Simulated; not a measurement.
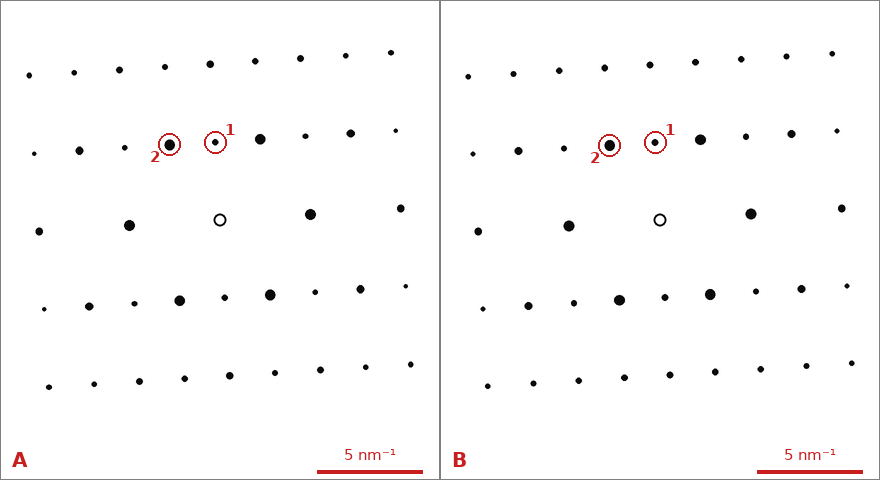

Kinematic electron diffraction patterns (300 kV, B = 0.5 Å², same scale) along [011] of the run's own cell, for the start and the end of one relaxation of ScRe with DFT PBE, scalar-relativistic, plane waves, PAW. k mesh 10×14×10. The start is a generated model structure, and the relaxation ends in the nearest stationary point of its symmetry, not necessarily the ground state. Spot 1 is 0 -1 1 and spot 2 is 1 -1 1 in both.

Start structure:

```
CELL_PARAMETERS angstrom
4.63367 0.00000 0.00000
0.00000 3.34750 0.00000
0.00000 0.00000 4.51827
ATOMIC_POSITIONS crystal
Sc 0.75000 0.00000 0.72228
Sc 0.25000 0.00000 0.27772
Re 0.75000 0.50000 0.19579
Re 0.25000 0.50000 0.80421
```

> Which pattern belongs to the start structure, and which to the relaxed one?

A is the start: its cell gives d(1) = 2.690 Å, d(2) = 2.326 Å and an angle of 30.1°. B is the relaxed structure, with d(1) = 2.706 Å (+0.6 %), d(2) = 2.333 Å (+0.3 %) and 30.4°.

> Name reflections whose intensity changes strongly on relaxation.

0 1 -1 goes from 10 to 18 % of the strongest spot.

> Summarise the relaxation behind the change.

The volume changed by +0.8 % to 17.65 Å³ an atom; with the mean shift removed, the atoms moved by up to 0.07 Å relative to the cell; the space group stayed Pmma (No. 51); the free energy fell by 4.8 meV an atom. Relaxed cell: a = 4.607 Å, b = 3.363 Å, c = 4.558 Å, α = 90.00°, β = 90.00°, γ = 90.00°.

Time and hardware: the PBE cell relaxation behind this (4 atoms in its input) took 2.8 min of wall time on one thread of AMD EPYC 7B13 (Zen 3), with a peak memory of 0.78 GiB. Launch command: `dft run input.yaml --threads 1 --pin off --max-ram 2560MiB --backend cpu --events-out ev --progress --plain --runs-dir out`. The host was shared, and the program was a development build.
